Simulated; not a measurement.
**[AlH4]− (SMILES [AlH4-]) at 6 levels**

Wanted: a comparison of 6 runs (PBE/3-21G, PBE/6-31G, UB3LYP/6-31G, UPBE0/3-21G, wB97M-V/6-31G, UCCSD(T)/3-21G) of [AlH4]−. 

The results are computed with an electronic-structure code.

2 further runs of the same task are left out: 2 set aside as unsound or not needed.

## Step 1: The system as given

The species is [AlH4]− (5 atoms), meant as a singlet with charge -1. As SMILES, `[AlH4-]`. The H2–Al1 distance was set to 2.441 Å, away from the relaxed value. At this shape a bond of the SMILES string is far longer than usual.

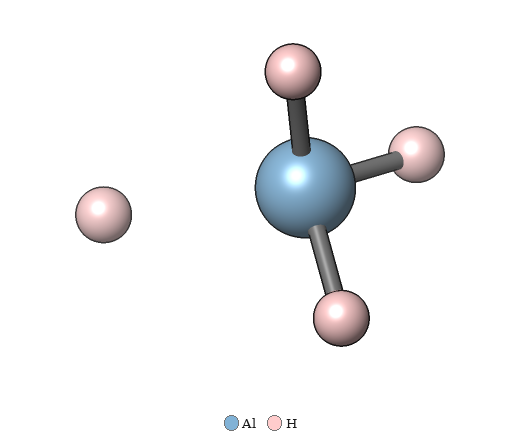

The structure, seen from a chosen angle (aluminium light blue, hydrogen pink).

## Step 2: A single-point energy at PBE/3-21G (run 1)

The input, job.yaml:

```yaml
crystal:
  periodic: [false, false, false]
  atoms:
    - {symbol: Al, position_ang: [-0.721761, 0.252217, -0.279816]}
    - {symbol: H, position_ang: [1.443510, -0.504270, 0.556410]}
    - {symbol: H, position_ang: [-1.904711, -0.352343, 0.660394]}
    - {symbol: H, position_ang: [-0.925581, -0.264973, -1.809446]}
    - {symbol: H, position_ang: [-0.778411, 1.878007, -0.242486]}
basis:
  gaussian:
    orbitals: 3-21G.json
hamiltonian:
  xc: pbe
total_charge: -1
accuracy: high
```

The basis set 3-21G is read from a file made from the Basis Set Exchange's data (not shown).

The run is started by

```console
$ dft run job.yaml --threads 1 --pin off --max-ram 2610MiB --events-out events.jsonl --progress --plain --runs-dir runs
```

What it wrote:

```text
Warning: RAYON_NUM_THREADS=1 ignored (pool sized by the plan → 1); use --threads N
Functional definition: PBE
  name "PBE"
  parameter kappa = 0.804
  parameter beta = 0.06672455060314922
  exchange = pbe_x(kappa = kappa, mu = beta*pi^2/3)
  correlation = pbe_c(beta = beta)
421 factors; integrals over basis functions are off by at most 2.4e-9 eV
mean field evaluation 1: about -6618.9428 eV, gradient 1.3e1 eV
mean field evaluation 2: about -6617.6849 eV, gradient 1.8e1 eV
mean field evaluation 4: about -6619.8190 eV, gradient 6.1e-1 eV
mean field evaluation 8: about -6619.8160 eV, gradient 2.0e-3 eV
mean field evaluation 16: about -6619.8160 eV, gradient 8.3e-8 eV
mean field -6619.81603470 eV, -243.2737522026 hartree, gradient 8.3e-8 eV, S^2 0.000000; 0 other end points of the search recorded, 0 dependent functions left out
reference -6619.81603840 eV, -243.2737523388 hartree; 9, 9 occupied and 12, 12 virtual orbitals, 421 factors
Total energy: -6619.81603840 eV, -243.2737523388 hartree
```

It took 0.87 s on 1 thread of Arm Neoverse V1, shared host.

## Step 3: A single-point energy at PBE/6-31G (run 2)

The input, molecule.yaml:

```yaml
crystal:
  periodic: [false, false, false]
  atoms:
    - {symbol: Al, position_ang: [-0.721761, 0.252217, -0.279816]}
    - {symbol: H, position_ang: [1.443510, -0.504270, 0.556410]}
    - {symbol: H, position_ang: [-1.904711, -0.352343, 0.660394]}
    - {symbol: H, position_ang: [-0.925581, -0.264973, -1.809446]}
    - {symbol: H, position_ang: [-0.778411, 1.878007, -0.242486]}
basis:
  gaussian:
    orbitals: 6-31G
accuracy: high
total_charge: -1
hamiltonian:
  xc: {name: PBE}
```

The run is started by

```console
$ dft run molecule.yaml --threads 1 --pin off --max-ram 2610MiB --events-out events.jsonl --progress --plain --runs-dir runs
```

What it wrote:

```text
Warning: RAYON_NUM_THREADS=1 ignored (pool sized by the plan → 1); use --threads N
[... 6 set-up lines as earlier in the session ...]
480 factors; integrals over basis functions are off by at most 3.3e-9 eV
mean field evaluation 1: about -6655.0643 eV, gradient 1.3e1 eV
mean field evaluation 2: about -6653.7853 eV, gradient 1.8e1 eV
mean field evaluation 4: about -6656.0458 eV, gradient 6.4e-1 eV
mean field evaluation 8: about -6656.0445 eV, gradient 1.1e-3 eV
mean field evaluation 16: about -6656.0445 eV, gradient 4.9e-9 eV
mean field -6656.04453881 eV, -244.6051251723 hartree, gradient 4.9e-9 eV, S^2 0.000000; 0 other end points of the search recorded, 0 dependent functions left out
reference -6656.04454284 eV, -244.6051253202 hartree; 9, 9 occupied and 12, 12 virtual orbitals, 480 factors
Total energy: -6656.04454284 eV, -244.6051253202 hartree
```

Wall time 1.1 s (1 thread of Arm Neoverse V1, shared host).

Run 3 isn't shown in full; the table further down has it.

## Step 4: The energy at UPBE0/3-21G (run 4)

The input, run.yaml:

```yaml
crystal:
  periodic: [false, false, false]
  atoms:
    - {symbol: Al, position_ang: [-0.721761, 0.252217, -0.279816]}
    - {symbol: H, position_ang: [1.443510, -0.504270, 0.556410]}
    - {symbol: H, position_ang: [-1.904711, -0.352343, 0.660394]}
    - {symbol: H, position_ang: [-0.925581, -0.264973, -1.809446]}
    - {symbol: H, position_ang: [-0.778411, 1.878007, -0.242486]}
basis:
  gaussian:
    orbitals: 3-21G.json
hamiltonian:
  xc: pbe0
magnetization:
  spin_polarized: true
  initial_magnetization: 0
total_charge: -1
accuracy: high
```

The basis set 3-21G is read from a file made from the Basis Set Exchange's data (not shown).

The run is started by

```console
$ dft run run.yaml --threads 1 --pin off --max-ram 2610MiB --events-out events.jsonl --progress --plain --runs-dir runs
```

What it wrote:

```text
Warning: RAYON_NUM_THREADS=1 ignored (pool sized by the plan → 1); use --threads N
Functional definition: PBE0
  name "PBE0"
  parameter a = 0.25
[... 2 set-up lines as earlier in the session ...]
  exchange = (1 - a)*pbe_x(kappa = kappa, mu = beta*pi^2/3) + a*exact_x
[... 1 set-up line as earlier in the session ...]
421 factors; integrals over basis functions are off by at most 2.4e-9 eV
mean field evaluation 1: about -6620.1808 eV, gradient 6.7e0 eV
mean field evaluation 2: about -6620.2833 eV, gradient 5.7e0 eV
mean field evaluation 4: about -6620.6954 eV, gradient 9.1e-2 eV
mean field evaluation 8: about -6620.6923 eV, gradient 1.7e-3 eV
mean field evaluation 16: about -6620.6923 eV, gradient 8.0e-9 eV
mean field -6620.69231207 eV, -243.3059548022 hartree, gradient 8.0e-9 eV, S^2 0.000000; 0 other end points of the search recorded, 0 dependent functions left out
reference -6620.69231486 eV, -243.3059549047 hartree; 9, 9 occupied and 12, 12 virtual orbitals, 421 factors
Total energy: -6620.69231486 eV, -243.3059549047 hartree
```

Run time: 1.5 s. Hardware: 1 thread of Arm Neoverse V1, shared host; peak memory 0.12 GiB.

Run 5 isn't shown in full; the table further down has it.

## Step 5: The energy at UCCSD(T)/3-21G (run 6)

The input, molecule.yaml:

```yaml
crystal:
  periodic: [false, false, false]
  atoms:
    - symbol: Al
      position_ang: [-0.721761, 0.252217, -0.279816]
    - symbol: H
      position_ang: [1.443510, -0.504270, 0.556410]
    - symbol: H
      position_ang: [-1.904711, -0.352343, 0.660394]
    - symbol: H
      position_ang: [-0.925581, -0.264973, -1.809446]
    - symbol: H
      position_ang: [-0.778411, 1.878007, -0.242486]
basis:
  gaussian:
    orbitals: 3-21G.json
total_charge: -1
magnetization:
  spin_polarized: true
correlation:
  method: ccsd_t
  frozen_orbitals: {Al: 5, H: 0}
accuracy: high
scf:
  omitted_lower_state_checks: [cluster_reference, increment]
```

The basis set 3-21G is read from a file made from the Basis Set Exchange's data (not shown).

The run is started by

```console
$ dft run molecule.yaml --threads 1 --pin off --max-ram 2610MiB --events-out events.jsonl --progress --plain --runs-dir runs
```

What it wrote:

```text
Warning: RAYON_NUM_THREADS=1 ignored (pool sized by the plan → 1); use --threads N
Functional definition: HF
  name "HF"
  exchange = exact_x
  correlation = 0
these checks for a lower state are left out or cut short: cluster_reference, increment
421 factors; integrals over basis functions are off by at most 2.4e-9 eV
mean field evaluation 1: about -6607.1249 eV, gradient 6.4e0 eV
mean field evaluation 2: about -6607.1263 eV, gradient 6.4e0 eV
mean field evaluation 4: about -6607.6736 eV, gradient 2.9e-1 eV
mean field evaluation 8: about -6607.6752 eV, gradient 1.1e-8 eV
mean field evaluation 16: about -6607.6749 eV, gradient 9.0e-2 eV
mean field -6607.67522473 eV, -242.8275856659 hartree, gradient 1.5e-8 eV, S^2 0.000000; 2 other end points of the search recorded, 0 dependent functions left out
5 core orbitals not correlated: weight in the atoms' cores, before any rotation towards them, 1.000 or more for the frozen orbitals, at most 0.000 for the correlated occupied ones
reference -6607.67522473 eV, -242.8275856659 hartree; 4, 4 occupied and 12, 12 virtual orbitals, 421 factors
second order -1.53719384 eV of doubles, -0.00000000 eV of singles
cycle   1  -1.96204276 eV  change   -4.2e-1 eV  update   6.9e-2
cycle   2  -2.24232027 eV  change   -2.8e-1 eV  update   3.5e-2
cycle   3  -2.24684539 eV  change   -4.5e-3 eV  update   8.1e-3
cycle   4  -2.24680743 eV  change    3.8e-5 eV  update   2.1e-3
cycle   5  -2.24678048 eV  change    2.7e-5 eV  update   6.3e-4
cycle   6  -2.24668186 eV  change    9.9e-5 eV  update   1.6e-4
cycle   7  -2.24677781 eV  change   -9.6e-5 eV  update   4.1e-5
cycle   8  -2.24678284 eV  change   -5.0e-6 eV  update   1.2e-5
cycle   9  -2.24677805 eV  change    4.8e-6 eV  update   3.8e-6
cycle  10  -2.24677952 eV  change   -1.5e-6 eV  update   1.0e-6
cycle  11  -2.24677981 eV  change   -2.9e-7 eV  update   2.8e-7
cycle  12  -2.24677965 eV  change    1.6e-7 eV  update   7.7e-8
cycle  13  -2.24677952 eV  change    1.2e-7 eV  update   3.4e-8
cycle  14  -2.24677954 eV  change   -1.5e-8 eV  update   1.4e-8
cycle  15  -2.24677941 eV  change    1.3e-7 eV  update   8.0e-8
cycle  16  -2.24677931 eV  change    9.8e-8 eV  update   3.1e-8
cycle  17  -2.24677931 eV  change    4.0e-9 eV  update   8.2e-9
cycle  18  -2.24677931 eV  change   -2.5e-9 eV  update   2.4e-9
cycle  19  -2.24677931 eV  change   -1.1e-9 eV  update  7.3e-10
cycle  20  -2.24677931 eV  change  -2.7e-10 eV  update  2.4e-10
perturbative correction -0.03286096 eV, -0.0012076180 hartree
Total energy: -6609.95486501 eV, -242.9113609007 hartree
Checks for a lower state left out: cluster_reference, increment
```

It took 0.28 s on 1 thread of Arm Neoverse V1, shared host.

## Step 6: Overview of the runs

| run | level | frozen core orbitals | energy (Eh) | wall time |
| --- | --- | --- | --- | --- |
| 1 | PBE/3-21G | – | -243.273752 | 0.87 s |
| 2 | PBE/6-31G | – | -244.605125 | 1.1 s |
| 3 | UB3LYP/6-31G | – | -244.787553 | 2 s |
| 4 | UPBE0/3-21G | – | -243.305955 | 1.5 s |
| 5 | wB97M-V/6-31G | – | -244.714280 | 14 s |
| 6 | UCCSD(T)/3-21G | 5 | -242.911361 | 0.28 s |

## Step 7: Results

```
                                          quantity          value
                               run 6: total energy  -242.91136 Eh
run 6: correlation energy (5 core orbitals frozen)      -83.8 mEh
                             run 6: (T) correction      -1.21 mEh
                              run 6: T1 diagnostic          0.021
```

In words: Totals of different functionals can't be ranked against each other. All runs together took 19 s, the longest 14 s.
